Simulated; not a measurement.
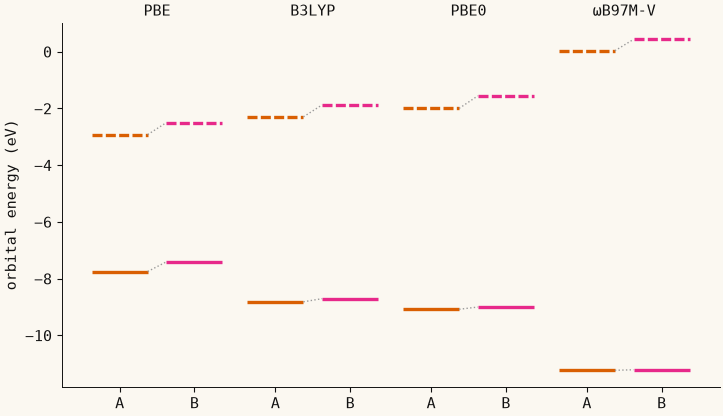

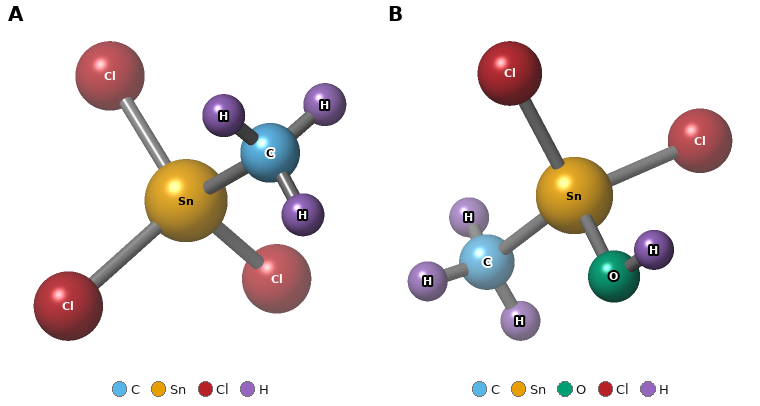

One change: A, CH₃Cl₃Sn (SMILES [CH3][Sn]([Cl])([Cl])[Cl]), becomes B, CH₄Cl₂OSn (SMILES [CH3][Sn]([OH])([Cl])[Cl]). Cl on Sn is replaced by OH. HOMO (solid) and LUMO (dashed) computed in def2-TZVPP at PBE0-D4/def2-TZVP geometries, both minima by their frequencies, gas phase. Empty levels above zero depend strongly on the basis.

> What does the change do to HOMO and LUMO?

PBE: the HOMO rises by 0.34 eV, the LUMO rises by 0.42 eV, and the separation goes from 4.83 to 4.91 eV. B3LYP: the HOMO rises by 0.11 eV, the LUMO rises by 0.42 eV, and the separation goes from 6.52 to 6.83 eV. PBE0: the HOMO rises by 0.08 eV, the LUMO rises by 0.44 eV, and the separation goes from 7.08 to 7.45 eV. ωB97M-V: the HOMO rises by 0.02 eV, the LUMO rises by 0.40 eV, and the separation goes from 11.27 to 11.65 eV.

> Do the functionals agree on the effect?

They agree on the direction for both levels; the HOMO shift lies between 0.02 and 0.34 eV and the LUMO shift between 0.40 and 0.44 eV, while the separations themselves differ by up to 6.7 eV between functionals.

Note: core potentials past krypton; spin-orbit coupling is left out, and with Sn it can shift these values.
